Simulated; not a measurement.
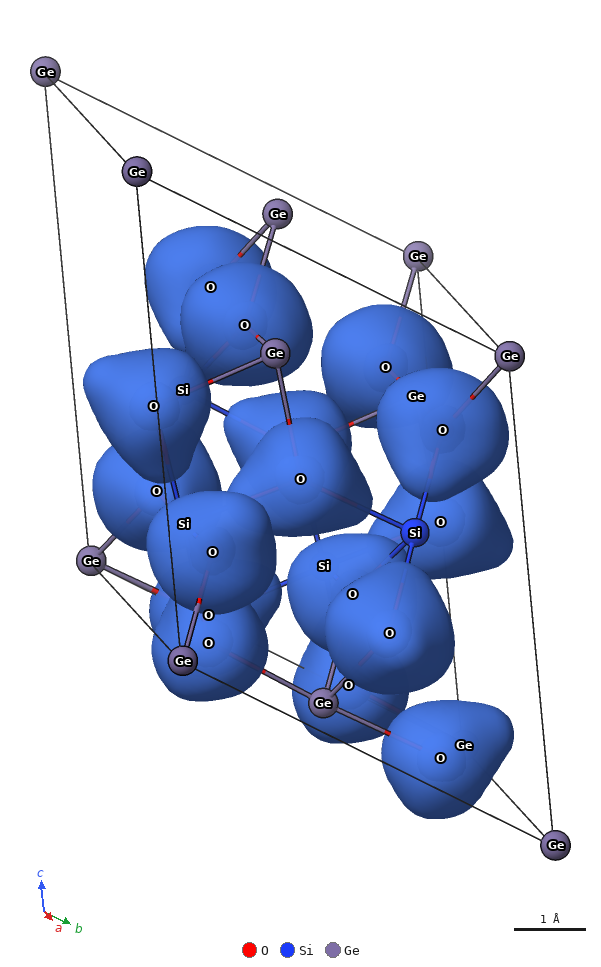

*SiGeO₄. Isosurface of the electron localisation function at 0.65 (blue), seen slightly off an axis. Only the valence region is drawn (cores and ρ < 0.01 e/Å³ removed). Sticks mark near contacts.*

Space group P-42₁m (the run itself found P1); a generated structure, not necessarily the stable one.

Theory: DFT PBE, scalar-relativistic, plane waves, PAW.

In a PAW calculation such maps are meaningful between the atoms, not at the nuclei.

What do the ELF domains correspond to?

The ELF exceeds this value in 16 regions on O in which the atom's valence shell and bonds are merged, counted in one cell of 24 atoms. Regions shared between cells count once. Profiles from the grid: Si–O (1.78 Å): the ELF peaks at about 0.85 between the atoms. Ge–O (1.89 Å): the ELF peaks at about 0.80 in the valence shell of O, 0.6 Å from its nucleus, and is about 0.50 at the midpoint.

Cost: the PBE single point behind this (24 atoms in its input) took 19 s (wall time) on 4 threads of Intel Xeon Platinum 8375C (Ice Lake), with a peak memory of 1.1 GiB. The host was shared, so the time is rough. The program was a development build.
